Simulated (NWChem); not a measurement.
# Run report: C4H8O (charge +1), single-point calculation (part 1 of 2)

The run: single-point calculation of C4H8O, charge +1, multiplicity 2. Method and program: r2SCAN/6-31G*, UKS (NWChem 7.3.0).

The run did not end well. The geometry is that of the parent species in another charge or spin state. The geometry comes from this level: PBE0-D4/def2-TZVP.

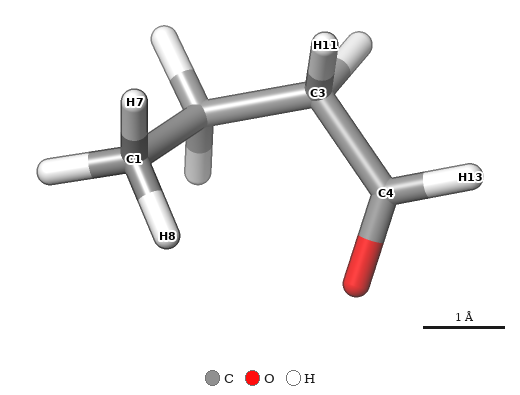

Fig. 1: The structure as given in the input (stick view, seen at a tilt; atoms are numbered from 1 in the order of the input).

Input file
```
start a
memory 2200 mb
charge 1

geometry units angstroms noautosym nocenter noautoz
  load a.xyz
end

basis spherical bse
  * library 6-31G*
end

dft
  xc r2scan
  mult 2
  grid xfine
  convergence energy 1e-08
  iterations 100
  mulliken
end

task dft energy
```

File a.xyz
```
13

C     -1.358800     0.247600     0.768800
C      0.157400     0.343500     0.817500
C      0.841700    -0.545800    -0.204400
C      0.730100    -0.083300    -1.626300
O      0.239700     0.954200    -1.979300
H     -1.817000     0.888100     1.525300
H     -1.694400    -0.776900     0.955600
H     -1.740200     0.557700    -0.205500
H      0.513100     0.070500     1.815300
H      0.465500     1.378500     0.645000
H      0.464500    -1.576800    -0.164500
H      1.919000    -0.637400    -0.005700
H      1.164600    -0.781200    -2.376600
```

Hardware: 1 thread of Intel Xeon @ 2.90GHz (Ice Lake), 16 GiB of memory available, shared host.

Launched with:
```bash
nwchem a.nw > a.out
```

Output
```
Northwest Computational Chemistry Package (NWChem) 7.3.0
             --------------------------------------------------------

           Job information
           ---------------

    nwchem branch   = 7.3.0
    use scalapack   = T
    input           = a.nw
    prefix          = a.
    data base       = ./a.db
    status          = startup
    nproc           =        1

           Memory information
           ------------------

    heap     =     72089594 doubles =      550.0 Mbytes
    stack    =     72089599 doubles =      550.0 Mbytes
    global   =    144179200 doubles =     1100.0 Mbytes (distinct from heap & stack)
    total    =    288358393 doubles =     2200.0 Mbytes
    verify   = yes
    hardfail = no

           Directory information
           ---------------------

  0 permanent = .
  0 scratch   = .

                                NWChem Input Module
                                -------------------

 Scaling coordinates for geometry "geometry" by  1.889725989
 (inverse scale =  0.529177249)

                             Geometry "geometry" -> ""
                             -------------------------

 Output coordinates in angstroms (scale by  1.889725989 to convert to a.u.)

  No.       Tag          Charge          X              Y              Z
 ---- ---------------- ---------- -------------- -------------- --------------
    1 C                    6.0000    -1.35880000     0.24760000     0.76880000
    2 C                    6.0000     0.15740000     0.34350000     0.81750000
    3 C                    6.0000     0.84170000    -0.54580000    -0.20440000
    4 C                    6.0000     0.73010000    -0.08330000    -1.62630000
    5 O                    8.0000     0.23970000     0.95420000    -1.97930000
    6 H                    1.0000    -1.81700000     0.88810000     1.52530000
    7 H                    1.0000    -1.69440000    -0.77690000     0.95560000
    8 H                    1.0000    -1.74020000     0.55770000    -0.20550000
    9 H                    1.0000     0.51310000     0.07050000     1.81530000
   10 H                    1.0000     0.46550000     1.37850000     0.64500000
   11 H                    1.0000     0.46450000    -1.57680000    -0.16450000
   12 H                    1.0000     1.91900000    -0.63740000    -0.00570000
   13 H                    1.0000     1.16460000    -0.78120000    -2.37660000

      Atomic Mass
      -----------

      C                 12.000000
      O                 15.994910
      H                  1.007825

 Effective nuclear repulsion energy (a.u.)     176.4420811572

            Nuclear Dipole moment (a.u.)
            ----------------------------
        X                 Y               Z
 ---------------- ---------------- ----------------
     6.4536032236    12.3363202260   -28.5573501668

            XYZ format geometry
            -------------------
    13
 geometry
 C                    -1.35880000     0.24760000     0.76880000
 C                     0.15740000     0.34350000     0.81750000
 C                     0.84170000    -0.54580000    -0.20440000
 C                     0.73010000    -0.08330000    -1.62630000
 O                     0.23970000     0.95420000    -1.97930000
 H                    -1.81700000     0.88810000     1.52530000
 H                    -1.69440000    -0.77690000     0.95560000
 H                    -1.74020000     0.55770000    -0.20550000
 H                     0.51310000     0.07050000     1.81530000
 H                     0.46550000     1.37850000     0.64500000
 H                     0.46450000    -1.57680000    -0.16450000
 H                     1.91900000    -0.63740000    -0.00570000
 H                     1.16460000    -0.78120000    -2.37660000

 ==============================================================================
                                internuclear distances
 ------------------------------------------------------------------------------
       center one      |      center two      | atomic units |  angstroms
 ------------------------------------------------------------------------------
    2 C                |   1 C                |     2.87240  |     1.52001
    3 C                |   2 C                |     2.86803  |     1.51770
    4 C                |   3 C                |     2.83343  |     1.49939
    5 O                |   4 C                |     2.26886  |     1.20063
    6 H                |   1 C                |     2.06359  |     1.09201
    7 H                |   1 C                |     2.06761  |     1.09413
    8 H                |   1 C                |     2.06222  |     1.09128
    9 H                |   2 C                |     2.06721  |     1.09392
   10 H                |   2 C                |     2.06656  |     1.09358
   11 H                |   3 C                |     2.07598  |     1.09856
   12 H                |   3 C                |     2.07736  |     1.09929
   13 H                |   4 C                |     2.10330  |     1.11302
 ------------------------------------------------------------------------------
                         number of included internuclear distances:         12
 ==============================================================================

 ==============================================================================
                                 internuclear angles
 ------------------------------------------------------------------------------
        center 1       |       center 2       |       center 3       |  degrees
 ------------------------------------------------------------------------------
    2 C                |   1 C                |   6 H                |   111.06
    2 C                |   1 C                |   7 H                |   111.07
    2 C                |   1 C                |   8 H                |   111.06
    6 H                |   1 C                |   7 H                |   107.59
    6 H                |   1 C                |   8 H                |   107.77
    7 H                |   1 C                |   8 H                |   108.14
    1 C                |   2 C                |   3 C                |   113.03
    1 C                |   2 C                |   9 H                |   109.74
    1 C                |   2 C                |  10 H                |   109.61
    3 C                |   2 C                |   9 H                |   108.74
    3 C                |   2 C                |  10 H                |   108.74
    9 H                |   2 C                |  10 H                |   106.77
    2 C                |   3 C                |   4 C                |   115.10
    2 C                |   3 C                |  11 H                |   111.76
    2 C                |   3 C                |  12 H                |   111.65
    4 C                |   3 C                |  11 H                |   107.36
    4 C                |   3 C                |  12 H                |   105.67
   11 H                |   3 C                |  12 H                |   104.58
    3 C                |   4 C                |   5 O                |   125.15
    3 C                |   4 C                |  13 H                |   114.63
    5 O                |   4 C                |  13 H                |   120.20
 ------------------------------------------------------------------------------
                            number of included internuclear angles:         21
 ==============================================================================

 Summary of "ao basis" -> "" (spherical)
 ------------------------------------------------------------------------------
       Tag                 Description            Shells   Functions and Types
 ---------------- ------------------------------  ------  ---------------------
 *                           6-31G*                   on all atoms

                                 NWChem DFT Module
                                 -----------------

                      Basis "ao basis" -> "ao basis" (spherical)
                      -----
  [basis functions not shown]

 Summary of "ao basis" -> "ao basis" (spherical)
 ------------------------------------------------------------------------------
       Tag                 Description            Shells   Functions and Types
 ---------------- ------------------------------  ------  ---------------------
 C                           6-31G*                  6       14   3s2p1d
 O                           6-31G*                  6       14   3s2p1d
 H                           6-31G*                  2        2   2s

 Summary of "ao basis" -> "ao basis" (spherical)
 ------------------------------------------------------------------------------
       Tag                 Description            Shells   Functions and Types
 ---------------- ------------------------------  ------  ---------------------
 C                           6-31G*                  6       14   3s2p1d
 O                           6-31G*                  6       14   3s2p1d
 H                           6-31G*                  2        2   2s

  Caching 1-el integrals
  itol2e modified to match energy
  convergence criterion.
  tol_rho modified to match energy
  convergence criterion.
```

Time and hardware: the NWChem run behind this (13 atoms in its input) was stopped at its time limit after 9.8 min of wall time on one thread of Intel Xeon Platinum 8375C (Ice Lake). The machine was shared, so the time is rough.
